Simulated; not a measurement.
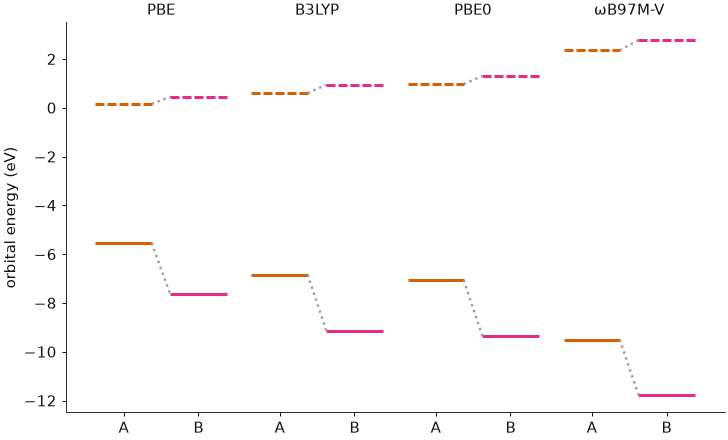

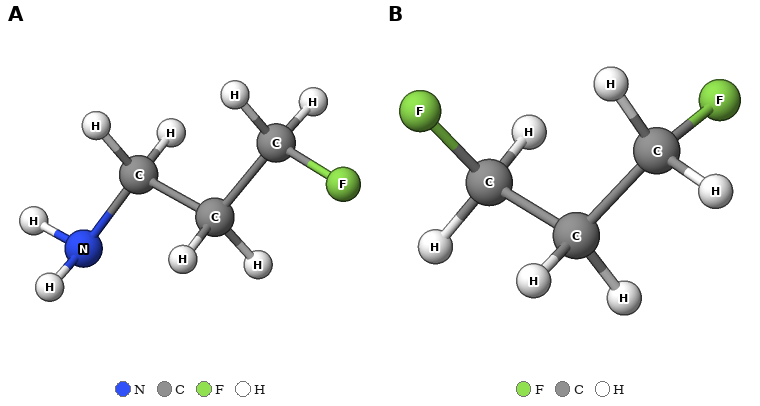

One change: A, C₃H₈FN (SMILES NCCCF), becomes B, C₃H₆F₂ (SMILES FCCCF). NH₂ on C is replaced by F. HOMO (solid) and LUMO (dashed) computed in def2-TZVPP at PBE0-D4/def2-TZVP geometries, both minima by their frequencies, gas phase. Empty levels above zero depend strongly on the basis.

**What does the change do to HOMO and LUMO?**

PBE: the HOMO falls by 2.11 eV, the LUMO rises by 0.28 eV, and the separation goes from 5.71 to 8.10 eV. B3LYP: the HOMO falls by 2.31 eV, the LUMO rises by 0.34 eV, and the separation goes from 7.44 to 10.09 eV. PBE0: the HOMO falls by 2.29 eV, the LUMO rises by 0.34 eV, and the separation goes from 8.03 to 10.66 eV. ωB97M-V: the HOMO falls by 2.26 eV, the LUMO rises by 0.41 eV, and the separation goes from 11.86 to 14.53 eV.

**Do the functionals agree on the effect?**

They agree on the direction for both levels; the HOMO shift lies between −2.31 and −2.11 eV and the LUMO shift between 0.28 and 0.41 eV, while the separations themselves differ by up to 6.4 eV between functionals.

Known limits of this run: one conformer of each flexible molecule.
